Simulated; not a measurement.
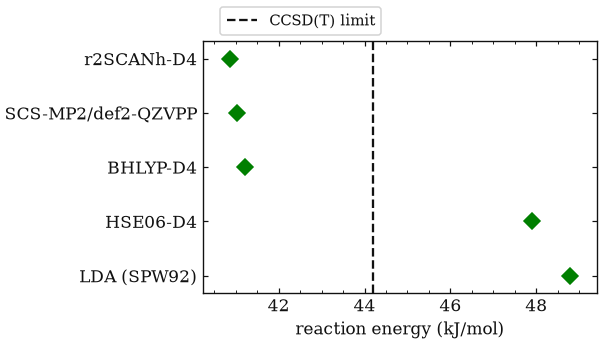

Electronic reaction energy of InH₂S₂F ([F][In]([SH])[SH]) + HF (F) → InHSF₂ ([F][In]([F])[SH]) + H₂S (S) (SMILES in brackets) at several levels (functionals in def2-TZVPP unless a basis is named), isolated molecules at PBE0-D4 triple-zeta geometries, minima by their frequencies, no zero-point or thermal terms. The line is frozen-core CCSD(T) at the basis limit (MP2 extrapolated from triple and quadruple zeta, plus CCSD(T) less MP2 in a smaller set). The distance of SCS-MP2/def2-QZVPP to the limit includes basis error. Core potentials past Kr.

Q: What range do the values span, the line included?

A: From 40.9 kJ/mol (r2SCANh-D4) to 48.8 kJ/mol (LDA (SPW92)).

Q: What do zero-point energy and temperature add?

A: Zero-point change −4.5 kJ/mol; at 298.15 K and 1 bar the CCSD(T) limit plus thermal terms gives an enthalpy of reaction of 38.5 and a free energy of 35.3 kJ/mol (harmonic PBE0-D4 modes, ideal gas).

Known limits of this run: outer-core shells are correlated without core-valence functions, which makes the correlated values less sure; spin-orbit coupling is left out, and with In it can shift these values.
